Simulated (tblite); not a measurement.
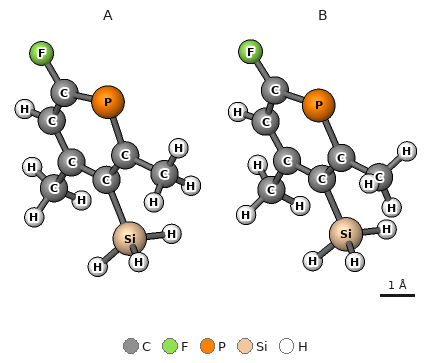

Two geometries of C7H10FPSi, drawn at one scale. One is the start of a relaxation, the other its converged end. The picture is a ball-and-stick view, seen from a free direction.

Theory: GFN2-xTB geometry optimisation, gas phase in tblite. 

**Which of the two is the end point?**

Structure A is the relaxed one. The atom that moves furthest after the best rigid fit is an H atom (0.80 Å). Largest moves by element: H 0.80 Å, F 0.19 Å, Si 0.18 Å, P 0.17 Å, C 0.15 Å. Among the contacts that change: C–Si 1.851 → 1.903 Å, C–C 1.342 → 1.389 Å, C–H 1.131 → 1.088 Å, H–Si 1.499 → 1.464 Å. Among the angles between lasting bonds that change: C–P–C 110.2° → 98.4°, C–C–P 115.1° → 126.8°, P–C–C 116.6° → 126.8°. Groups turn about C–C by about 45°. The energy falls by 22.1 kcal/mol in 109 geometry steps.
